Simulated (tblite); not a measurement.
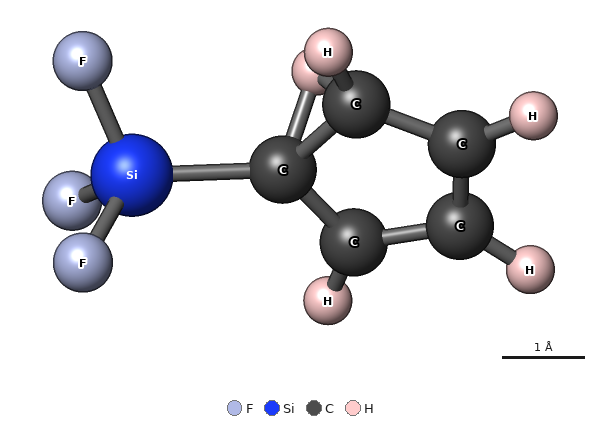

The starting structure (ball-and-stick view, seen at a tilt). Bond lengths as drawn: C–C 1.38 to 1.51 Å, C–H 1.07 to 1.28 Å, C–Si 1.84 Å and F–Si 1.59 Å.

Saddle-point search, with input and output: C5H5F3Si

C5H5F3Si, computed with GFN2-xTB saddle search (eigenvector following) and harmonic vibrations, gas phase (tblite 0.8.0).

The input:
```
{"job": {"xc": "GFN2-xTB", "basis": "xTB", "kind": "saddle"}, "charge": 0, "multiplicity": 1}
F      2.530426     1.160758     1.361252
Si     2.054244     0.660335    -0.071716
F      2.249237     1.908403    -1.029411
F      3.177354    -0.360513    -0.533008
C      0.345171    -0.030527     0.001089
C     -0.294947    -0.857976    -0.948365
C     -1.650787    -0.896498    -0.691843
C     -1.947471    -0.090681     0.404481
C     -0.769820     0.461960     0.897346
H      0.071844    -0.456130     1.180034
H      0.214454    -1.378623    -1.737282
H     -2.372992    -1.458865    -1.255443
H     -2.927905     0.079027     0.810129
H     -0.678809     1.259329     1.612737
```

The first line tells a small driver script what to run in tblite; the rest is the geometry in Å.

Run on 1 CPU thread, shared host.

Launched with:
```bash
OMP_NUM_THREADS=1 python <driver script> task.json out
```

Output:
```
step      E/eV     max force
  0    -796.80774   0.1354
  1    -796.80630   0.1094
  2    -796.80666   0.0167
  3    -796.80670   0.0086
  4    -796.80643   0.0837
  5    -796.80673   0.0100
  6    -796.80673   0.0190
  7    -796.80675   0.0047
  8    -796.80675   0.0014
lowest wavenumbers (cm-1): -1082.9 19.8 92.3 99.1 187.2 199.1
```

Trajectory as extended XYZ (Å, eV, eV/Å), 8 of the 9 frames kept, from step=0 to step=8:
```
14
Properties=species:S:1:pos:R:3:forces:R:3 step=0 energy=-796.80774
F     2.5304    1.1608    1.3613   -0.0010   0.0180   0.0060
Si    2.0542    0.6603   -0.0717   -0.0030   0.0000  -0.0030
F     2.2492    1.9084   -1.0294    0.0210   0.0190   0.0040
F     3.1774   -0.3605   -0.5330    0.0040  -0.0170  -0.0140
C     0.3452   -0.0305    0.0011   -0.0010   0.0330  -0.1010
C    -0.2949   -0.8580   -0.9484   -0.0210   0.0060  -0.0130
C    -1.6508   -0.8965   -0.6918   -0.0050   0.0050  -0.0020
C    -1.9475   -0.0907    0.4045   -0.0050   0.0000  -0.0050
C    -0.7698    0.4620    0.8973    0.0550  -0.0750   0.0210
H     0.0718   -0.4561    1.1800   -0.0980   0.0250   0.0900
H     0.2145   -1.3786   -1.7373    0.0060  -0.0050   0.0090
H    -2.3730   -1.4589   -1.2554    0.0200   0.0000   0.0150
H    -2.9279    0.0790    0.8101    0.0190  -0.0010  -0.0040
H    -0.6788    1.2593    1.6127    0.0080  -0.0080  -0.0040
14
Properties=species:S:1:pos:R:3:forces:R:3 step=1 energy=-796.80630
F     2.5719    1.0865    1.3750   -0.0230  -0.0200  -0.0810
Si    2.0528    0.6629   -0.0712    0.0940   0.0270  -0.0140
F     2.2395    1.9690   -0.9556   -0.0030  -0.0820   0.0560
F     3.1482   -0.3456   -0.6275   -0.0710   0.0740   0.0380
C     0.3444   -0.0317    0.0109   -0.0040   0.0100  -0.0050
C    -0.2894   -0.8783   -0.9311    0.0000   0.0010  -0.0010
C    -1.6452   -0.9098   -0.6863   -0.0030   0.0060   0.0070
C    -1.9519   -0.0781    0.3909    0.0030  -0.0070  -0.0100
C    -0.7812    0.4840    0.8805    0.0080  -0.0110  -0.0120
H     0.0702   -0.4393    1.1818   -0.0030  -0.0040   0.0110
H     0.2296   -1.4172   -1.7017   -0.0050   0.0060   0.0100
H    -2.3619   -1.4872   -1.2409    0.0040   0.0040   0.0050
H    -2.9354    0.0987    0.7850    0.0040  -0.0010  -0.0030
H    -0.6916    1.2861    1.5904    0.0010  -0.0020  -0.0020
14
Properties=species:S:1:pos:R:3:forces:R:3 step=2 energy=-796.80666
F     2.5395    1.1537    1.3609    0.0040   0.0040   0.0150
Si    2.0524    0.6641   -0.0720   -0.0150  -0.0060   0.0000
F     2.2570    1.9239   -1.0118    0.0010   0.0130  -0.0100
F     3.1614   -0.3620   -0.5556    0.0110  -0.0110  -0.0060
C     0.3443   -0.0318    0.0083   -0.0010   0.0020  -0.0020
C    -0.2949   -0.8629   -0.9437    0.0010  -0.0010  -0.0010
C    -1.6492   -0.8986   -0.6919   -0.0010  -0.0010  -0.0020
C    -1.9496   -0.0848    0.4002   -0.0020   0.0010   0.0010
C    -0.7763    0.4692    0.8919    0.0000   0.0050   0.0010
H     0.0778   -0.4593    1.1733    0.0030  -0.0040   0.0060
H     0.2194   -1.3888   -1.7257    0.0010  -0.0010  -0.0010
H    -2.3690   -1.4667   -1.2516    0.0000  -0.0010   0.0000
H    -2.9307    0.0852    0.8027   -0.0010   0.0000   0.0000
H    -0.6821    1.2589    1.6150   -0.0010  -0.0010  -0.0010
14
Properties=species:S:1:pos:R:3:forces:R:3 step=3 energy=-796.80670
F     2.5444    1.1435    1.3630    0.0020   0.0020   0.0070
Si    2.0524    0.6640   -0.0719   -0.0070  -0.0030   0.0000
F     2.2544    1.9308   -1.0033    0.0000   0.0070  -0.0050
F     3.1591   -0.3594   -0.5668    0.0050  -0.0060  -0.0030
C     0.3442   -0.0318    0.0089    0.0000   0.0000   0.0000
C    -0.2940   -0.8653   -0.9417    0.0000   0.0000   0.0000
C    -1.6486   -0.9002   -0.6911    0.0000  -0.0010  -0.0010
C    -1.9500   -0.0837    0.3987    0.0000   0.0010   0.0010
C    -0.7771    0.4715    0.8901   -0.0010   0.0010   0.0000
H     0.0770   -0.4567    1.1751    0.0000   0.0000   0.0000
H     0.2211   -1.3933   -1.7219    0.0000  -0.0010   0.0000
H    -2.3679   -1.4697   -1.2501    0.0000   0.0000   0.0000
H    -2.9315    0.0873    0.7999    0.0000   0.0000   0.0000
H    -0.6836    1.2630    1.6112    0.0000   0.0010   0.0000
14
Properties=species:S:1:pos:R:3:forces:R:3 step=5 energy=-796.80673
F     2.5501    1.1324    1.3648    0.0020   0.0020   0.0080
Si    2.0525    0.6638   -0.0718   -0.0090  -0.0030   0.0000
F     2.2517    1.9379   -0.9937    0.0000   0.0070  -0.0050
F     3.1565   -0.3564   -0.5788    0.0060  -0.0070  -0.0040
C     0.3442   -0.0317    0.0095    0.0000   0.0000   0.0000
C    -0.2931   -0.8678   -0.9395    0.0000   0.0000   0.0000
C    -1.6479   -0.9020   -0.6902    0.0000  -0.0010  -0.0010
C    -1.9504   -0.0826    0.3971    0.0000   0.0010   0.0010
C    -0.7780    0.4739    0.8882    0.0000   0.0000   0.0000
H     0.0758   -0.4535    1.1766    0.0000   0.0000   0.0000
H     0.2228   -1.3979   -1.7177    0.0000  -0.0010  -0.0010
H    -2.3666   -1.4731   -1.2483    0.0000   0.0000   0.0000
H    -2.9323    0.0895    0.7968    0.0000   0.0000   0.0000
H    -0.6853    1.2674    1.6072    0.0000   0.0010   0.0000
14
Properties=species:S:1:pos:R:3:forces:R:3 step=6 energy=-796.80673
F     2.5682    1.0972    1.3708   -0.0050  -0.0040  -0.0160
Si    2.0526    0.6633   -0.0714    0.0160   0.0050  -0.0010
F     2.2433    1.9606   -0.9638   -0.0010  -0.0140   0.0100
F     3.1480   -0.3471   -0.6167   -0.0120   0.0130   0.0070
C     0.3441   -0.0314    0.0114    0.0000   0.0000   0.0000
C    -0.2901   -0.8756   -0.9326    0.0000   0.0000   0.0010
C    -1.6456   -0.9079   -0.6873    0.0000   0.0010   0.0010
C    -1.9518   -0.0791    0.3919    0.0010  -0.0010  -0.0010
C    -0.7809    0.4817    0.8822    0.0000   0.0000   0.0000
H     0.0719   -0.4434    1.1811    0.0000   0.0000  -0.0010
H     0.2286   -1.4124   -1.7045   -0.0010   0.0010   0.0010
H    -2.3625   -1.4839   -1.2428    0.0000   0.0000   0.0000
H    -2.9350    0.0965    0.7870    0.0010   0.0000   0.0000
H    -0.6908    1.2814    1.5946    0.0000  -0.0010  -0.0010
14
Properties=species:S:1:pos:R:3:forces:R:3 step=7 energy=-796.80675
F     2.5588    1.1154    1.3676    0.0010   0.0010   0.0040
Si    2.0525    0.6636   -0.0716   -0.0040  -0.0010   0.0000
F     2.2477    1.9488   -0.9792    0.0000   0.0040  -0.0020
F     3.1523   -0.3518   -0.5971    0.0030  -0.0030  -0.0020
C     0.3442   -0.0316    0.0104    0.0000   0.0000   0.0000
C    -0.2916   -0.8715   -0.9362    0.0000   0.0000   0.0000
C    -1.6468   -0.9049   -0.6888    0.0000   0.0000   0.0000
C    -1.9511   -0.0809    0.3946    0.0000   0.0000   0.0000
C    -0.7794    0.4776    0.8853    0.0000   0.0000   0.0000
H     0.0739   -0.4486    1.1788    0.0000   0.0000   0.0000
H     0.2256   -1.4048   -1.7113    0.0000   0.0000   0.0000
H    -2.3646   -1.4783   -1.2457    0.0000   0.0000   0.0000
H    -2.9336    0.0929    0.7921    0.0000   0.0000   0.0000
H    -0.6879    1.2742    1.6011    0.0000   0.0000   0.0000
14
Properties=species:S:1:pos:R:3:forces:R:3 step=8 energy=-796.80675
F     2.5618    1.1096    1.3685    0.0000   0.0000   0.0010
Si    2.0526    0.6635   -0.0715   -0.0010   0.0000   0.0000
F     2.2463    1.9524   -0.9743    0.0000   0.0010  -0.0010
F     3.1510   -0.3503   -0.6032    0.0010  -0.0010   0.0000
C     0.3442   -0.0315    0.0107    0.0000   0.0000   0.0000
C    -0.2911   -0.8728   -0.9350    0.0000   0.0000   0.0000
C    -1.6464   -0.9058   -0.6883    0.0000   0.0000   0.0000
C    -1.9513   -0.0803    0.3938    0.0000   0.0000   0.0000
C    -0.7799    0.4789    0.8843    0.0000   0.0000   0.0000
H     0.0733   -0.4469    1.1795    0.0000   0.0000   0.0000
H     0.2265   -1.4072   -1.7091    0.0000   0.0000   0.0000
H    -2.3640   -1.4800   -1.2448    0.0000   0.0000   0.0000
H    -2.9340    0.0940    0.7905    0.0000   0.0000   0.0000
H    -0.6888    1.2765    1.5991    0.0000   0.0000   0.0000
```

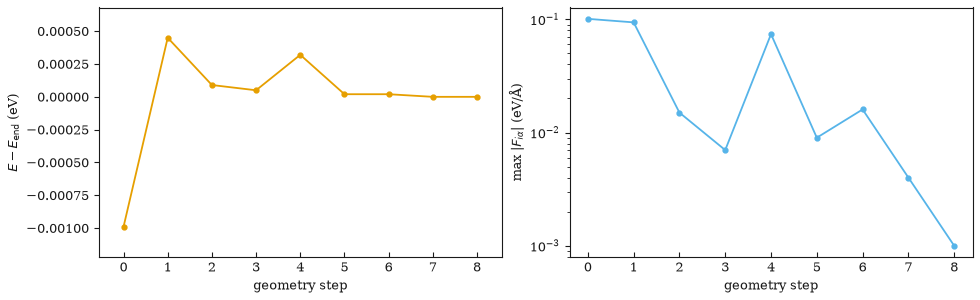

Progress of the saddle-point search, step by step (steps are counted from 0).

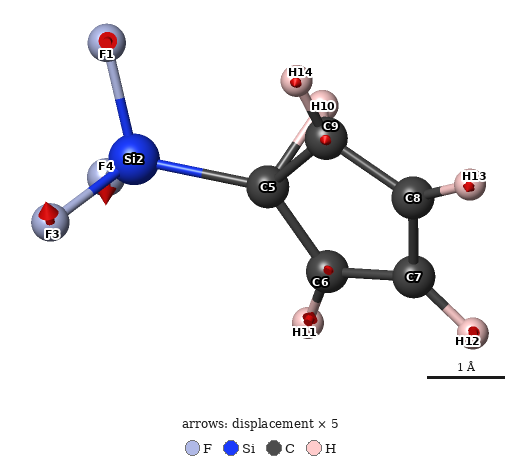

The starting structure with the displacements as red arrows, magnified 5 times (ball-and-stick view, seen at a tilt). The two geometries are laid on each other by the best rigid fit. F4 moves most after the best rigid fit: 0.076 Å. Largest moves by element: F 0.076 Å, H 0.042 Å, C 0.024 Å, Si 0.004 Å. Among the contacts that change: C9–H10 1.277 → 1.293 Å, C5–H10 1.283 → 1.270 Å. The energy rises by 0.001 eV in 8 geometry steps. The largest force component goes from 0.1 to 0.001 eV/Å. (Atoms are counted from 1 in the order of the input.)

Results in brief:

- outcome: converged
- total energy: −796.8068 eV
- point group: C1
- wall time: 2.3 s
- peak memory: 0.2 GiB

Hardware: one thread of Arm Neoverse V2. The machine was shared with other jobs.
